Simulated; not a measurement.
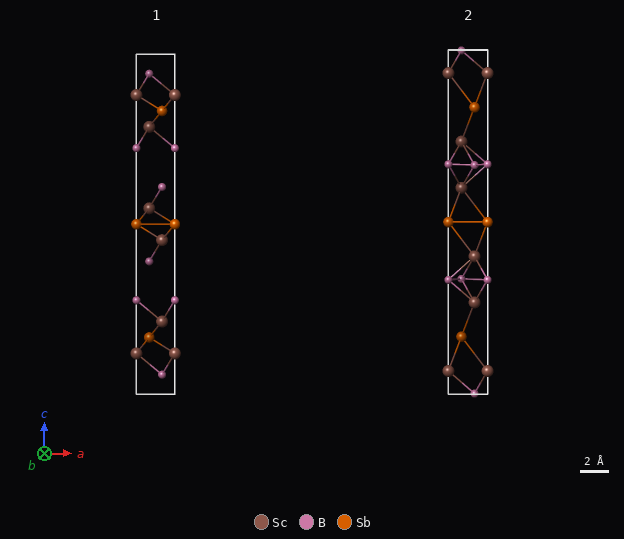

Two geometries of a crystal of Sc₂B₂Sb (a generated structure, set up in R-3m) (coarse preliminary run), drawn at one scale. One is the start of a relaxation, the other its converged end. Style: ball-and-stick. Shown: the conventional cell (3 times the calculation's cell), along the b axis. Lengths and directions refer to the drawn axes.

The calculation used an electronic-structure code, DFT PBE, scalar-relativistic, plane waves, PAW. Settings: plane-wave cutoff 420 eV; k-point mesh 6 × 6 × 6; occupations gaussian; smearing width 0.1 eV; no spin polarisation; cell and atoms relaxed; force threshold 0.04 eV/Å; at most 70 steps.

Question: Which geometry has the lower energy?

Answer: Structure 2 is the relaxed one. The largest moves relative to the cell, 1.38 Å, are those of B atoms. Largest moves by element: B 1.38 Å, Sc 1.30 Å. Sb stays in place. The drawn cell changes as follows: a = b 3.189 → 3.246 Å (+1.8 %), c 24.409 → 24.719 Å (+1.3 %); the volume changes by +4.9 %. Near-neighbour distances that change, for instance: Sc–Sc 5.846 → 3.318 Å, Sc–Sc 2.939 → 5.266 Å, B–Sc 4.693 → 2.525 Å, B–B 3.342 → 1.875 Å. New near contacts form: B–B (3.34 → 1.88 Å), B–Sc (4.69 → 2.52 Å). Among the angles between lasting bonds that change: Sb–Sc–Sb 94.7° → 63.3°, B–Sc–Sb 90.6° → 107.0°, B–Sc–Sb 172.2° → 168.3°. The space group stays R-3m (No. 166). The energy falls by 23.958 eV per cell of the calculation in 13 accepted moves (14 points after the start). The largest force component goes from 18 to 0.00062 eV/Å. Pressure: 105.11 GPa at the start and −0.02 GPa at the end. The SCF was repeated once at an unchanged geometry on a basis and grid sized afresh for the cell, which shifted the energy by 2.4 meV per cell of the calculation at most. Cost: 69 s on 1 thread of Arm Neoverse V2, with other jobs on the host, peak memory 0.39 GiB.
